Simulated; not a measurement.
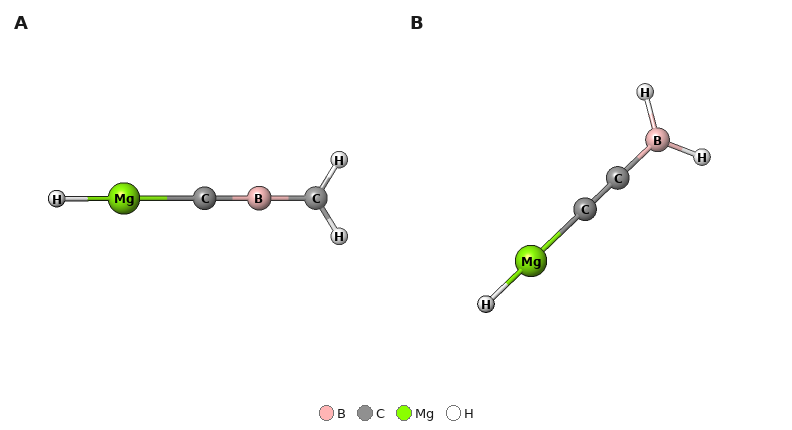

2 stationary structures of one formula. Geometries: PBE0-D4/def2-TZVP. Electronic energies: r2SCAN-D4/def2-TZVPP, without zero-point energy. No frequency run is at hand to confirm each as a minimum. Each is one conformer, not always the lowest.

> Rank them by energy, lowest first.

B is lowest; A lies 185.5 kJ/mol above it.

Give E(B) − E(A) in kJ/mol at these levels too: B3LYP-D4/def2-TZVPP; ωB97M-V/def2-TZVPP; r2SCAN-D4/def2-TZVPP; PBE-D4/def2-TZVPP; RHF-CCSD(T) (frozen core)/def2-TZVPP; PBE0-D4/def2-TZVP; PBE0-D4/def2-TZVPP.

| level | E(B) − E(A) (kJ/mol) |
| --- | --- |
| B3LYP-D4/def2-TZVPP | −188.3 |
| ωB97M-V/def2-TZVPP | −209.1 |
| r2SCAN-D4/def2-TZVPP | −185.5 |
| PBE-D4/def2-TZVPP | −169.2 |
| RHF-CCSD(T) (frozen core)/def2-TZVPP | −191.1 |
| PBE0-D4/def2-TZVP | −192.2 |
| PBE0-D4/def2-TZVPP | −191.4 |

Run times: 14 timed runs behind this (inputs of 7 atoms) needed 3 to 73 s of wall time each (median 6 s), on 2 threads of Intel Xeon at 2.5 GHz. The hosts were shared with other jobs. The program was a development build.
